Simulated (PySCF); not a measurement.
```
atom    x (Å)    y (Å)    z (Å)
   C  -2.5574   0.9834   0.9348
   C  -1.6865   0.6980  -0.0048
   C  -0.6852  -0.4033   0.2438
   C  -1.1707  -1.7328  -0.2986
   O   0.5258   0.0792  -0.4063
   C   1.6670  -0.3920   0.0583
   C   2.8780   0.0755  -0.6197
   O   1.7403  -1.1565   1.0072
   H  -3.3041   1.7062   0.7249
   H  -2.4716   0.5397   1.9123
   H  -1.5459   1.2179  -0.9112
   H  -0.4710  -0.6030   1.3110
   H  -1.3777  -1.6832  -1.3936
   H  -0.3525  -2.4132  -0.1660
   H  -2.0344  -2.1351   0.1977
   H   3.0065  -0.5502  -1.4916
   H   2.7743   1.0967  -0.9840
   H   3.6995  -0.1364   0.0853
```

Geometry: GFN2-xTB, MD frame at 250 fs, 200 K.

The calculation used PBE0/pcSseg-1, SCF density, gas phase, non-relativistic (PySCF).

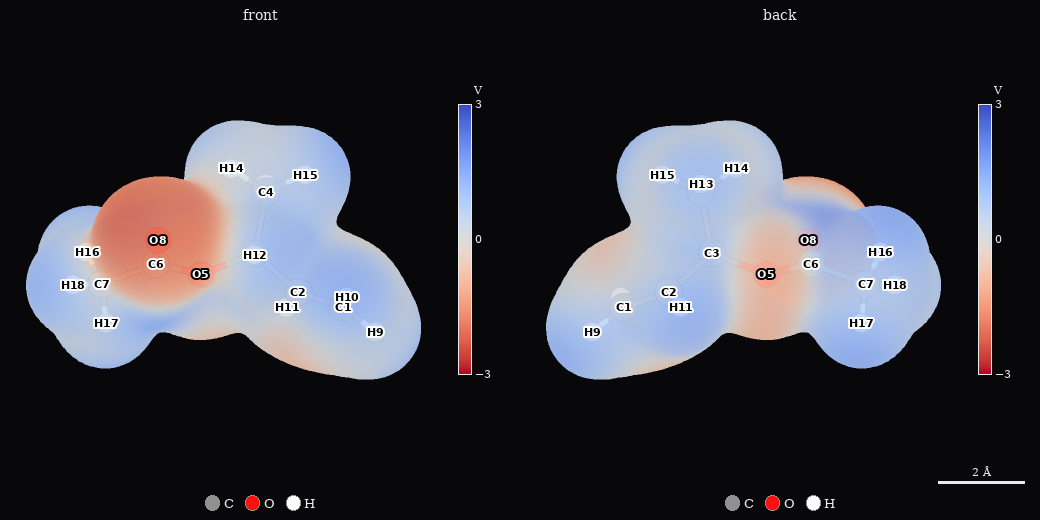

C₆H₁₀O₂. The electrostatic potential painted on the density surface at 0.004 e/bohr³, seen from the front and from behind; red is negative and blue positive.

**Describe the electrostatic potential map.**

The most negative region (about −2.0 V, or −46 kcal/mol for a unit charge) lies over O8, the most positive (about +1.4 V, or +32 kcal/mol for a unit charge) over C6 and H16. O8 is a likely acceptor of a hydrogen bond.

The PBE0/pcSseg-1 NMR shielding run behind this (18 atoms in its input) took 95 s of wall time on one thread of Intel Xeon at 2.5 GHz, with a peak memory of 0.92 GiB. The host was shared with other jobs.
